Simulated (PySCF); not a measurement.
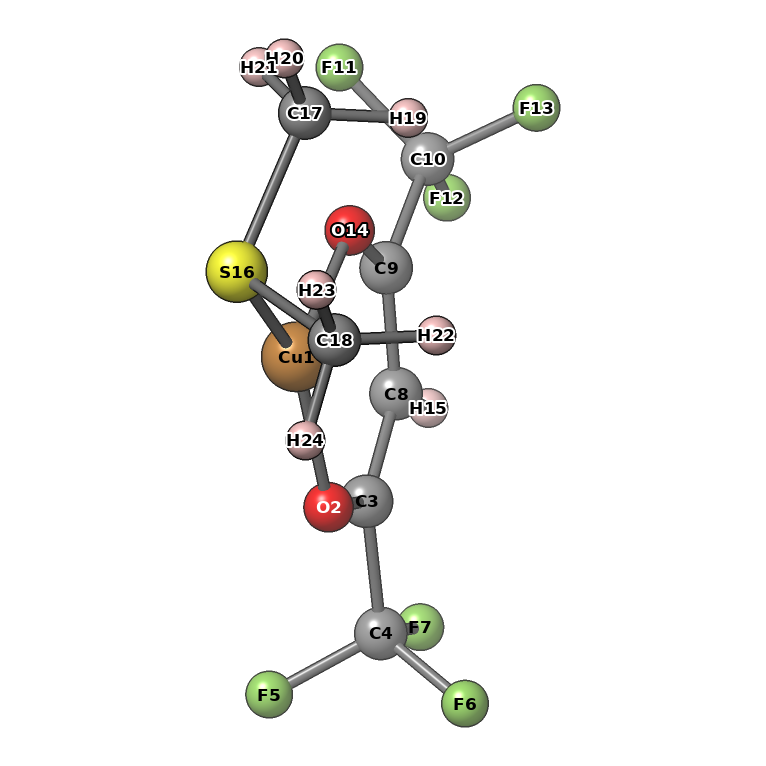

C3 lies behind O2. The molecule seen a little off the O2–C3 bond, O2 in front. Depth is shown by fading: the farther an atom, the more it takes the colour of the background. The species is neutral and a spin singlet. The computed structure is the end point of a PBE0-D3(BJ)/def2-SVP optimisation. No frequency run is at hand to confirm it as a minimum.

Q: What is the torsion angle Cu1–O2–C3–C4? The sign is positive where the front bond must turn clockwise to cover the back bond.

A: −178°, antiperiplanar (anti).

Timing: the PBE0-D3(BJ)/def2-SVP geometry optimisation behind this (24 atoms in its input) took 19 min of wall time on 2 threads of Intel Xeon 6975P-C, with a peak memory of 2.9 GiB. The host was shared, so the time is rough.
